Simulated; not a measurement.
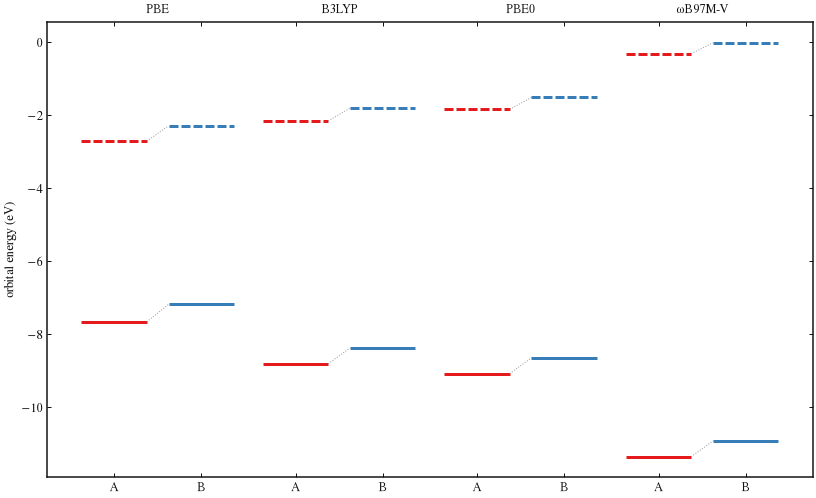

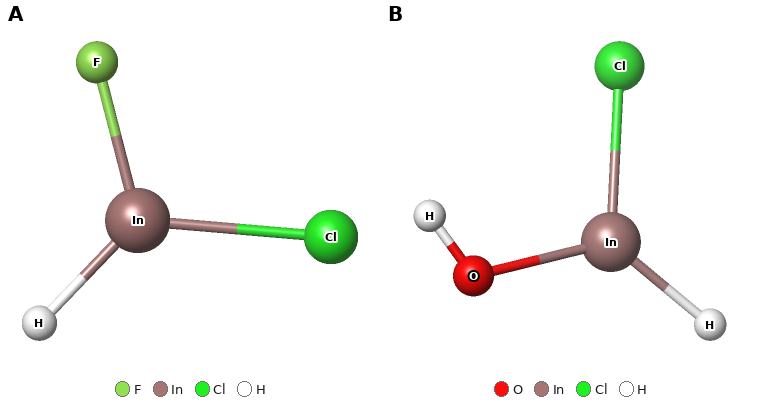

One change: A, InHClF (SMILES [F][InH][Cl]), becomes B, InH₂OCl (SMILES [OH][InH][Cl]). F on In is replaced by OH. HOMO (solid) and LUMO (dashed) computed in def2-TZVPP at PBE0-D4/def2-TZVP geometries, both minima by their frequencies, gas phase.

**What does the change do to HOMO and LUMO?**

PBE: the HOMO rises by 0.48 eV, the LUMO rises by 0.42 eV, and the separation goes from 4.95 to 4.89 eV. B3LYP: the HOMO rises by 0.43 eV, the LUMO rises by 0.35 eV, and the separation goes from 6.65 to 6.57 eV. PBE0: the HOMO rises by 0.43 eV, the LUMO rises by 0.33 eV, and the separation goes from 7.24 to 7.13 eV. ωB97M-V: the HOMO rises by 0.43 eV, the LUMO rises by 0.30 eV, and the separation goes from 11.04 to 10.91 eV.

**Do the functionals agree on the effect?**

They agree on the direction for both levels; the HOMO shift lies between 0.43 and 0.48 eV and the LUMO shift between 0.30 and 0.42 eV, while the separations themselves differ by up to 6.1 eV between functionals.

Known limits of this run: core potentials past krypton; spin-orbit coupling is left out, and with In it can shift these values.
